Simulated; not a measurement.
Run report: GaNH$_{6}$O, molecular dynamics (part 1 of 5)

- system: GaNH$_{6}$O
- method: RHF/def2-SVP

It belongs to a series of runs on one base structure; here: dynamics from the highest image of the converged band. Figures and captions count atoms from 1; the log counts them from 0 in places.

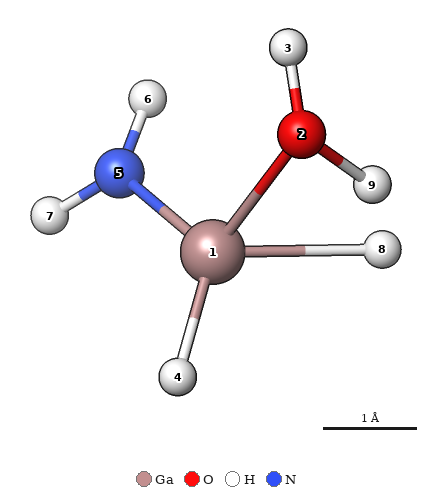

*The starting structure (ball-and-stick view, seen at a tilt; atoms are numbered from 1 in the order of the input). Sticks mark near contacts.*

Bond lengths as drawn: Ga–H 1.56 to 1.88 Å, Ga–N 1.82 Å, Ga–O 1.95 Å, H–N 1.00 Å and H–O 0.95 to 1.25 Å.

## The input
```yaml
crystal:
  periodic: [false, false, false]
  atoms:
    - { symbol: Ga, position_ang: [0.017291, 0.253882, -0.054236] }
    - { symbol: O, position_ang: [-0.107801, 0.138271, 1.885524] }
    - { symbol: H, position_ang: [-0.848325, -0.234454, 2.344163] }
    - { symbol: H, position_ang: [1.430087, -0.011413, -0.650601] }
    - { symbol: "N", position_ang: [-1.557008, -0.199057, -0.855736] }
    - { symbol: H, position_ang: [-2.459138, 0.07765, -0.521376] }
    - { symbol: H, position_ang: [-1.60772, -0.457201, -1.821736] }
    - { symbol: H, position_ang: [-0.058492, 1.96535, 0.716172] }
    - { symbol: H, position_ang: [-0.142293, 1.329572, 1.492728] }
basis:
  gaussian: { orbitals: def2-SVP }
hamiltonian:
  xc: hf
md:
  timestep: 0.5
  n_steps: 200
  ensemble: nve
  temperature: 300.0
  initial_velocities: maxwell_boltzmann
  seed: 6142
```

Machine: 1 thread of Arm Neoverse V1, 24 GiB of memory available, shared host.

Run as:
```bash
dft run input.yaml --threads 1 --pin off --max-ram 2048MiB --backend cpu --events-out ev --progress --plain --runs-dir out
```

## What the program printed
```
Engine: dft, aarch64-unknown-linux-gnu
Functional definition: HF
  exchange = exact_x
  correlation = 0
971 factors; integrals over basis functions are off by at most 4.4e-4 eV
mean field evaluation 1: about -55933.2578 eV, gradient 4.4e1 eV
mean field evaluation 2: about -55933.3001 eV, gradient 4.4e1 eV
mean field evaluation 4: about -55937.2543 eV, gradient 2.8e0 eV
mean field evaluation 8: about -55937.2865 eV, gradient 1.2e-4 eV
mean field -55937.28649472 eV, -2055.6573630264 hartree, gradient 1.2e-5 eV, S^2 0.000000; 0 other end points of the search recorded, 0 dependent functions left out
the calculation of the forces begins
reference -55937.28649472 eV, -2055.6573630264 hartree; 26, 26 occupied and 64, 64 virtual orbitals, 971 factors
md step     0: t =     0.00 fs  T =   300.0 K  F+E_penalty+E_count = -55937.28649472 eV  E_kin = 0.271446 eV  conserved = -55937.01504872 eV  (33 SCF iters)
these checks for a lower state are left out or cut short: starts, cluster_reference, orbital_swaps, neighbouring_geometries, increment
971 factors; integrals over basis functions are off by at most 4.2e-4 eV
mean field evaluation 16: about -55937.2818 eV, gradient 1.4e-3 eV
mean field -55937.28177328 eV, -2055.6571895166 hartree, gradient 2.7e-5 eV, S^2 0.000000; 0 other end points of the search recorded, 0 dependent functions left out
the calculation of the forces begins
reference -55937.28177328 eV, -2055.6571895166 hartree; 26, 26 occupied and 64, 64 virtual orbitals, 971 factors
md step     1: t =     0.50 fs  T =   294.9 K  F+E_penalty+E_count = -55937.28177328 eV  E_kin = 0.266820 eV  conserved = -55937.01495299 eV  (33 SCF iters)
[... from here on the SCF iterations and repeated set-up lines of each step are left out, up to the last step ...]
md step     2: t =     1.00 fs  T =   281.2 K  F+E_penalty+E_count = -55937.26909868 eV  E_kin = 0.254392 eV  conserved = -55937.01470647 eV  (32 SCF iters)
md step     3: t =     1.50 fs  T =   262.9 K  F+E_penalty+E_count = -55937.25227102 eV  E_kin = 0.237842 eV  conserved = -55937.01442897 eV  (33 SCF iters)
md step     4: t =     2.00 fs  T =   244.6 K  F+E_penalty+E_count = -55937.23556596 eV  E_kin = 0.221305 eV  conserved = -55937.01426067 eV  (33 SCF iters)
md step     5: t =     2.50 fs  T =   229.2 K  F+E_penalty+E_count = -55937.22162134 eV  E_kin = 0.207353 eV  conserved = -55937.01426794 eV  (33 SCF iters)
md step     6: t =     3.00 fs  T =   216.7 K  F+E_penalty+E_count = -55937.21043820 eV  E_kin = 0.196042 eV  conserved = -55937.01439587 eV  (32 SCF iters)
md step     7: t =     3.50 fs  T =   205.2 K  F+E_penalty+E_count = -55937.20017345 eV  E_kin = 0.185657 eV  conserved = -55937.01451676 eV  (33 SCF iters)
md step     8: t =     4.00 fs  T =   192.9 K  F+E_penalty+E_count = -55937.18904830 eV  E_kin = 0.174526 eV  conserved = -55937.01452276 eV  (33 SCF iters)
md step     9: t =     4.50 fs  T =   179.7 K  F+E_penalty+E_count = -55937.17699983 eV  E_kin = 0.162613 eV  conserved = -55937.01438676 eV  (33 SCF iters)
md step    10: t =     5.00 fs  T =   168.0 K  F+E_penalty+E_count = -55937.16614243 eV  E_kin = 0.151984 eV  conserved = -55937.01415821 eV  (32 SCF iters)
md step    11: t =     5.50 fs  T =   161.5 K  F+E_penalty+E_count = -55937.16005015 eV  E_kin = 0.146129 eV  conserved = -55937.01392105 eV  (32 SCF iters)
md step    12: t =     6.00 fs  T =   164.4 K  F+E_penalty+E_count = -55937.16247317 eV  E_kin = 0.148722 eV  conserved = -55937.01375143 eV  (32 SCF iters)
md step    13: t =     6.50 fs  T =   179.5 K  F+E_penalty+E_count = -55937.17614492 eV  E_kin = 0.162450 eV  conserved = -55937.01369457 eV  (33 SCF iters)
md step    14: t =     7.00 fs  T =   208.1 K  F+E_penalty+E_count = -55937.20207156 eV  E_kin = 0.188312 eV  conserved = -55937.01375952 eV  (32 SCF iters)
md step    15: t =     7.50 fs  T =   249.2 K  F+E_penalty+E_count = -55937.23940708 eV  E_kin = 0.225480 eV  conserved = -55937.01392712 eV  (32 SCF iters)
md step    16: t =     8.00 fs  T =   300.2 K  F+E_penalty+E_count = -55937.28580850 eV  E_kin = 0.271646 eV  conserved = -55937.01416278 eV  (32 SCF iters)
md step    17: t =     8.50 fs  T =   357.7 K  F+E_penalty+E_count = -55937.33805915 eV  E_kin = 0.323630 eV  conserved = -55937.01442937 eV  (32 SCF iters)
md step    18: t =     9.00 fs  T =   417.8 K  F+E_penalty+E_count = -55937.39273375 eV  E_kin = 0.378042 eV  conserved = -55937.01469192 eV  (32 SCF iters)
md step    19: t =     9.50 fs  T =   477.3 K  F+E_penalty+E_count = -55937.44679919 eV  E_kin = 0.431895 eV  conserved = -55937.01490455 eV  (32 SCF iters)
md step    20: t =    10.00 fs  T =   534.1 K  F+E_penalty+E_count = -55937.49828214 eV  E_kin = 0.483289 eV  conserved = -55937.01499330 eV  (34 SCF iters)
md step    21: t =    10.50 fs  T =   588.3 K  F+E_penalty+E_count = -55937.54717889 eV  E_kin = 0.532289 eV  conserved = -55937.01488939 eV  (31 SCF iters)
md step    22: t =    11.00 fs  T =   642.6 K  F+E_penalty+E_count = -55937.59609228 eV  E_kin = 0.581438 eV  conserved = -55937.01465463 eV  (31 SCF iters)
md step    23: t =    11.50 fs  T =   701.1 K  F+E_penalty+E_count = -55937.64894967 eV  E_kin = 0.634373 eV  conserved = -55937.01457632 eV  (31 SCF iters)
md step    24: t =    12.00 fs  T =   764.7 K  F+E_penalty+E_count = -55937.70684379 eV  E_kin = 0.691875 eV  conserved = -55937.01496846 eV  (31 SCF iters)
md step    25: t =    12.50 fs  T =   826.9 K  F+E_penalty+E_count = -55937.76396272 eV  E_kin = 0.748199 eV  conserved = -55937.01576346 eV  (31 SCF iters)
md step    26: t =    13.00 fs  T =   875.9 K  F+E_penalty+E_count = -55937.80895566 eV  E_kin = 0.792497 eV  conserved = -55937.01645830 eV  (31 SCF iters)
md step    27: t =    13.50 fs  T =   901.4 K  F+E_penalty+E_count = -55937.83219514 eV  E_kin = 0.815620 eV  conserved = -55937.01657541 eV  (31 SCF iters)
md step    28: t =    14.00 fs  T =   902.5 K  F+E_penalty+E_count = -55937.83264395 eV  E_kin = 0.816589 eV  conserved = -55937.01605479 eV  (31 SCF iters)
md step    29: t =    14.50 fs  T =   888.2 K  F+E_penalty+E_count = -55937.81881804 eV  E_kin = 0.803620 eV  conserved = -55937.01519774 eV  (32 SCF iters)
md step    30: t =    15.00 fs  T =   873.1 K  F+E_penalty+E_count = -55937.80439639 eV  E_kin = 0.790011 eV  conserved = -55937.01438541 eV  (32 SCF iters)
md step    31: t =    15.50 fs  T =   871.5 K  F+E_penalty+E_count = -55937.80240405 eV  E_kin = 0.788518 eV  conserved = -55937.01388630 eV  (31 SCF iters)
md step    32: t =    16.00 fs  T =   892.0 K  F+E_penalty+E_count = -55937.82094391 eV  E_kin = 0.807134 eV  conserved = -55937.01380974 eV  (31 SCF iters)
md step    33: t =    16.50 fs  T =   936.3 K  F+E_penalty+E_count = -55937.86136147 eV  E_kin = 0.847227 eV  conserved = -55937.01413418 eV  (32 SCF iters)
md step    34: t =    17.00 fs  T =   998.9 K  F+E_penalty+E_count = -55937.91855729 eV  E_kin = 0.903819 eV  conserved = -55937.01473845 eV  (32 SCF iters)
md step    35: t =    17.50 fs  T =  1069.4 K  F+E_penalty+E_count = -55937.98300834 eV  E_kin = 0.967598 eV  conserved = -55937.01540995 eV  (32 SCF iters)
md step    36: t =    18.00 fs  T =  1136.6 K  F+E_penalty+E_count = -55938.04428029 eV  E_kin = 1.028419 eV  conserved = -55937.01586147 eV  (31 SCF iters)
md step    37: t =    18.50 fs  T =  1193.4 K  F+E_penalty+E_count = -55938.09564808 eV  E_kin = 1.079842 eV  conserved = -55937.01580631 eV  (31 SCF iters)
md step    38: t =    19.00 fs  T =  1241.3 K  F+E_penalty+E_count = -55938.13834464 eV  E_kin = 1.123158 eV  conserved = -55937.01518614 eV  (31 SCF iters)
md step    39: t =    19.50 fs  T =  1290.4 K  F+E_penalty+E_count = -55938.18197541 eV  E_kin = 1.167551 eV  conserved = -55937.01442491 eV  (31 SCF iters)
md step    40: t =    20.00 fs  T =  1352.2 K  F+E_penalty+E_count = -55938.23777734 eV  E_kin = 1.223492 eV  conserved = -55937.01428503 eV  (32 SCF iters)
md step    41: t =    20.50 fs  T =  1428.3 K  F+E_penalty+E_count = -55938.30747231 eV  E_kin = 1.292335 eV  conserved = -55937.01513683 eV  (32 SCF iters)
md step    42: t =    21.00 fs  T =  1505.0 K  F+E_penalty+E_count = -55938.37816141 eV  E_kin = 1.361712 eV  conserved = -55937.01644901 eV  (34 SCF iters)
md step    43: t =    21.50 fs  T =  1561.4 K  F+E_penalty+E_count = -55938.43005414 eV  E_kin = 1.412753 eV  conserved = -55937.01730079 eV  (31 SCF iters)
md step    44: t =    22.00 fs  T =  1583.4 K  F+E_penalty+E_count = -55938.44993401 eV  E_kin = 1.432701 eV  conserved = -55937.01723299 eV  (31 SCF iters)
md step    45: t =    22.50 fs  T =  1571.4 K  F+E_penalty+E_count = -55938.43831605 eV  E_kin = 1.421875 eV  conserved = -55937.01644086 eV  (32 SCF iters)
md step    46: t =    23.00 fs  T =  1538.0 K  F+E_penalty+E_count = -55938.40699599 eV  E_kin = 1.391595 eV  conserved = -55937.01540145 eV  (32 SCF iters)
md step    47: t =    23.50 fs  T =  1500.2 K  F+E_penalty+E_count = -55938.37192799 eV  E_kin = 1.357401 eV  conserved = -55937.01452733 eV  (32 SCF iters)
md step    48: t =    24.00 fs  T =  1472.8 K  F+E_penalty+E_count = -55938.34666513 eV  E_kin = 1.332610 eV  conserved = -55937.01405541 eV  (31 SCF iters)
md step    49: t =    24.50 fs  T =  1463.6 K  F+E_penalty+E_count = -55938.33839659 eV  E_kin = 1.324327 eV  conserved = -55937.01406967 eV  (32 SCF iters)
md step    50: t =    25.00 fs  T =  1472.1 K  F+E_penalty+E_count = -55938.34651469 eV  E_kin = 1.331986 eV  conserved = -55937.01452907 eV  (31 SCF iters)
md step    51: t =    25.50 fs  T =  1489.9 K  F+E_penalty+E_count = -55938.36337347 eV  E_kin = 1.348125 eV  conserved = -55937.01524849 eV  (31 SCF iters)
md step    52: t =    26.00 fs  T =  1504.8 K  F+E_penalty+E_count = -55938.37745420 eV  E_kin = 1.361589 eV  conserved = -55937.01586531 eV  (31 SCF iters)
md step    53: t =    26.50 fs  T =  1506.8 K  F+E_penalty+E_count = -55938.37925967 eV  E_kin = 1.363367 eV  conserved = -55937.01589222 eV  (31 SCF iters)
md step    54: t =    27.00 fs  T =  1496.0 K  F+E_penalty+E_count = -55938.36866739 eV  E_kin = 1.353631 eV  conserved = -55937.01503664 eV  (32 SCF iters)
md step    55: t =    27.50 fs  T =  1486.5 K  F+E_penalty+E_count = -55938.35873311 eV  E_kin = 1.345034 eV  conserved = -55937.01369938 eV  (31 SCF iters)
md step    56: t =    28.00 fs  T =  1498.8 K  F+E_penalty+E_count = -55938.36912164 eV  E_kin = 1.356135 eV  conserved = -55937.01298702 eV  (32 SCF iters)
md step    57: t =    28.50 fs  T =  1543.2 K  F+E_penalty+E_count = -55938.40999256 eV  E_kin = 1.396285 eV  conserved = -55937.01370741 eV  (32 SCF iters)
md step    58: t =    29.00 fs  T =  1608.5 K  F+E_penalty+E_count = -55938.47076696 eV  E_kin = 1.455372 eV  conserved = -55937.01539481 eV  (32 SCF iters)
md step    59: t =    29.50 fs  T =  1668.8 K  F+E_penalty+E_count = -55938.52680034 eV  E_kin = 1.509971 eV  conserved = -55937.01682916 eV  (32 SCF iters)
md step    60: t =    30.00 fs  T =  1701.6 K  F+E_penalty+E_count = -55938.55690290 eV  E_kin = 1.539639 eV  conserved = -55937.01726385 eV  (32 SCF iters)
md step    61: t =    30.50 fs  T =  1699.7 K  F+E_penalty+E_count = -55938.55468679 eV  E_kin = 1.537894 eV  conserved = -55937.01679281 eV  (32 SCF iters)
md step    62: t =    31.00 fs  T =  1670.9 K  F+E_penalty+E_count = -55938.52774202 eV  E_kin = 1.511828 eV  conserved = -55937.01591352 eV  (32 SCF iters)
md step    63: t =    31.50 fs  T =  1630.4 K  F+E_penalty+E_count = -55938.49029333 eV  E_kin = 1.475206 eV  conserved = -55937.01508717 eV  (32 SCF iters)
md step    64: t =    32.00 fs  T =  1592.9 K  F+E_penalty+E_count = -55938.45587694 eV  E_kin = 1.441276 eV  conserved = -55937.01460049 eV  (33 SCF iters)
md step    65: t =    32.50 fs  T =  1567.2 K  F+E_penalty+E_count = -55938.43259036 eV  E_kin = 1.418013 eV  conserved = -55937.01457712 eV  (32 SCF iters)
md step    66: t =    33.00 fs  T =  1553.8 K  F+E_penalty+E_count = -55938.42094729 eV  E_kin = 1.405928 eV  conserved = -55937.01501922 eV  (32 SCF iters)
md step    67: t =    33.50 fs  T =  1545.2 K  F+E_penalty+E_count = -55938.41391467 eV  E_kin = 1.398126 eV  conserved = -55937.01578822 eV  (32 SCF iters)
md step    68: t =    34.00 fs  T =  1528.2 K  F+E_penalty+E_count = -55938.39933502 eV  E_kin = 1.382772 eV  conserved = -55937.01656272 eV  (32 SCF iters)
md step    69: t =    34.50 fs  T =  1490.3 K  F+E_penalty+E_count = -55938.36526065 eV  E_kin = 1.348415 eV  conserved = -55937.01684522 eV  (33 SCF iters)
md step    70: t =    35.00 fs  T =  1427.4 K  F+E_penalty+E_count = -55938.30775519 eV  E_kin = 1.291580 eV  conserved = -55937.01617533 eV  (33 SCF iters)
md step    71: t =    35.50 fs  T =  1351.6 K  F+E_penalty+E_count = -55938.23756218 eV  E_kin = 1.222958 eV  conserved = -55937.01460445 eV  (33 SCF iters)
md step    72: t =    36.00 fs  T =  1288.3 K  F+E_penalty+E_count = -55938.17866058 eV  E_kin = 1.165644 eV  conserved = -55937.01301613 eV  (33 SCF iters)
md step    73: t =    36.50 fs  T =  1262.4 K  F+E_penalty+E_count = -55938.15479160 eV  E_kin = 1.142220 eV  conserved = -55937.01257203 eV  (33 SCF iters)
md step    74: t =    37.00 fs  T =  1280.9 K  F+E_penalty+E_count = -55938.17252861 eV  E_kin = 1.158971 eV  conserved = -55937.01355784 eV  (32 SCF iters)
md step    75: t =    37.50 fs  T =  1328.3 K  F+E_penalty+E_count = -55938.21703066 eV  E_kin = 1.201901 eV  conserved = -55937.01512916 eV  (32 SCF iters)
md step    76: t =    38.00 fs  T =  1379.1 K  F+E_penalty+E_count = -55938.26411509 eV  E_kin = 1.247844 eV  conserved = -55937.01627101 eV  (32 SCF iters)
md step    77: t =    38.50 fs  T =  1413.5 K  F+E_penalty+E_count = -55938.29551564 eV  E_kin = 1.278926 eV  conserved = -55937.01658919 eV  (32 SCF iters)
md step    78: t =    39.00 fs  T =  1424.9 K  F+E_penalty+E_count = -55938.30554431 eV  E_kin = 1.289286 eV  conserved = -55937.01625836 eV  (33 SCF iters)
md step    79: t =    39.50 fs  T =  1418.3 K  F+E_penalty+E_count = -55938.29897652 eV  E_kin = 1.283330 eV  conserved = -55937.01564612 eV  (34 SCF iters)
md step    80: t =    40.00 fs  T =  1404.0 K  F+E_penalty+E_count = -55938.28541906 eV  E_kin = 1.270337 eV  conserved = -55937.01508163 eV  (34 SCF iters)
md step    81: t =    40.50 fs  T =  1391.6 K  F+E_penalty+E_count = -55938.27392800 eV  E_kin = 1.259133 eV  conserved = -55937.01479492 eV  (32 SCF iters)
md step    82: t =    41.00 fs  T =  1386.2 K  F+E_penalty+E_count = -55938.26915249 eV  E_kin = 1.254241 eV  conserved = -55937.01491137 eV  (32 SCF iters)
md step    83: t =    41.50 fs  T =  1385.8 K  F+E_penalty+E_count = -55938.26929899 eV  E_kin = 1.253875 eV  conserved = -55937.01542365 eV  (32 SCF iters)
md step    84: t =    42.00 fs  T =  1381.8 K  F+E_penalty+E_count = -55938.26641202 eV  E_kin = 1.250286 eV  conserved = -55937.01612650 eV  (33 SCF iters)
md step    85: t =    42.50 fs  T =  1363.0 K  F+E_penalty+E_count = -55938.24988219 eV  E_kin = 1.233305 eV  conserved = -55937.01657718 eV  (35 SCF iters)
md step    86: t =    43.00 fs  T =  1323.1 K  F+E_penalty+E_count = -55938.21343967 eV  E_kin = 1.197190 eV  conserved = -55937.01624969 eV  (33 SCF iters)
md step    87: t =    43.50 fs  T =  1268.5 K  F+E_penalty+E_count = -55938.16276908 eV  E_kin = 1.147740 eV  conserved = -55937.01502956 eV  (34 SCF iters)
md step    88: t =    44.00 fs  T =  1218.8 K  F+E_penalty+E_count = -55938.11644027 eV  E_kin = 1.102790 eV  conserved = -55937.01365051 eV  (34 SCF iters)
md step    89: t =    44.50 fs  T =  1195.2 K  F+E_penalty+E_count = -55938.09463649 eV  E_kin = 1.081423 eV  conserved = -55937.01321308 eV  (34 SCF iters)
md step    90: t =    45.00 fs  T =  1204.0 K  F+E_penalty+E_count = -55938.10335333 eV  E_kin = 1.089399 eV  conserved = -55937.01395477 eV  (34 SCF iters)
md step    91: t =    45.50 fs  T =  1233.4 K  F+E_penalty+E_count = -55938.13102979 eV  E_kin = 1.116013 eV  conserved = -55937.01501693 eV  (34 SCF iters)
md step    92: t =    46.00 fs  T =  1265.7 K  F+E_penalty+E_count = -55938.16078737 eV  E_kin = 1.145233 eV  conserved = -55937.01555423 eV  (34 SCF iters)
md step    93: t =    46.50 fs  T =  1290.6 K  F+E_penalty+E_count = -55938.18321376 eV  E_kin = 1.167745 eV  conserved = -55937.01546921 eV  (33 SCF iters)
md step    94: t =    47.00 fs  T =  1308.1 K  F+E_penalty+E_count = -55938.19872178 eV  E_kin = 1.183602 eV  conserved = -55937.01512010 eV  (33 SCF iters)
md step    95: t =    47.50 fs  T =  1323.8 K  F+E_penalty+E_count = -55938.21265640 eV  E_kin = 1.197827 eV  conserved = -55937.01482954 eV  (33 SCF iters)
md step    96: t =    48.00 fs  T =  1343.3 K  F+E_penalty+E_count = -55938.23017436 eV  E_kin = 1.215432 eV  conserved = -55937.01474244 eV  (33 SCF iters)
md step    97: t =    48.50 fs  T =  1369.0 K  F+E_penalty+E_count = -55938.25356426 eV  E_kin = 1.238669 eV  conserved = -55937.01489490 eV  (33 SCF iters)
md step    98: t =    49.00 fs  T =  1399.2 K  F+E_penalty+E_count = -55938.28130012 eV  E_kin = 1.266009 eV  conserved = -55937.01529155 eV  (33 SCF iters)
md step    99: t =    49.50 fs  T =  1427.9 K  F+E_penalty+E_count = -55938.30785898 eV  E_kin = 1.291970 eV  conserved = -55937.01588865 eV  (33 SCF iters)
md step   100: t =    50.00 fs  T =  1445.6 K  F+E_penalty+E_count = -55938.32451065 eV  E_kin = 1.307987 eV  conserved = -55937.01652392 eV  (33 SCF iters)
md step   101: t =    50.50 fs  T =  1442.4 K  F+E_penalty+E_count = -55938.32200738 eV  E_kin = 1.305121 eV  conserved = -55937.01688611 eV  (33 SCF iters)
md step   102: t =    51.00 fs  T =  1413.2 K  F+E_penalty+E_count = -55938.29537179 eV  E_kin = 1.278713 eV  conserved = -55937.01665874 eV  (33 SCF iters)
md step   103: t =    51.50 fs  T =  1362.2 K  F+E_penalty+E_count = -55938.24842582 eV  E_kin = 1.232577 eV  conserved = -55937.01584872 eV  (33 SCF iters)
md step   104: t =    52.00 fs  T =  1302.3 K  F+E_penalty+E_count = -55938.19331797 eV  E_kin = 1.178345 eV  conserved = -55937.01497252 eV  (34 SCF iters)
md step   105: t =    52.50 fs  T =  1246.9 K  F+E_penalty+E_count = -55938.14286138 eV  E_kin = 1.128217 eV  conserved = -55937.01464448 eV  (34 SCF iters)
md step   106: t =    53.00 fs  T =  1201.2 K  F+E_penalty+E_count = -55938.10175758 eV  E_kin = 1.086855 eV  conserved = -55937.01490258 eV  (34 SCF iters)
md step   107: t =    53.50 fs  T =  1161.4 K  F+E_penalty+E_count = -55938.06602474 eV  E_kin = 1.050826 eV  conserved = -55937.01519870 eV  (33 SCF iters)
md step   108: t =    54.00 fs  T =  1122.5 K  F+E_penalty+E_count = -55938.03071707 eV  E_kin = 1.015627 eV  conserved = -55937.01508960 eV  (33 SCF iters)
md step   109: t =    54.50 fs  T =  1085.3 K  F+E_penalty+E_count = -55937.99660559 eV  E_kin = 0.981976 eV  conserved = -55937.01463007 eV  (33 SCF iters)
md step   110: t =    55.00 fs  T =  1056.2 K  F+E_penalty+E_count = -55937.96986899 eV  E_kin = 0.955711 eV  conserved = -55937.01415817 eV  (32 SCF iters)
md step   111: t =    55.50 fs  T =  1042.6 K  F+E_penalty+E_count = -55937.95732276 eV  E_kin = 0.943381 eV  conserved = -55937.01394139 eV  (32 SCF iters)
md step   112: t =    56.00 fs  T =  1048.0 K  F+E_penalty+E_count = -55937.96231540 eV  E_kin = 0.948279 eV  conserved = -55937.01403648 eV  (33 SCF iters)
md step   113: t =    56.50 fs  T =  1071.1 K  F+E_penalty+E_count = -55937.98354511 eV  E_kin = 0.969170 eV  conserved = -55937.01437501 eV  (33 SCF iters)
md step   114: t =    57.00 fs  T =  1106.3 K  F+E_penalty+E_count = -55938.01587149 eV  E_kin = 1.000997 eV  conserved = -55937.01487491 eV  (32 SCF iters)
```

Time and hardware: the run behind this (9 atoms in its input) took 5.7 min on one thread of Arm Neoverse V1. The machine was shared, so the time is rough. The program was a development build.
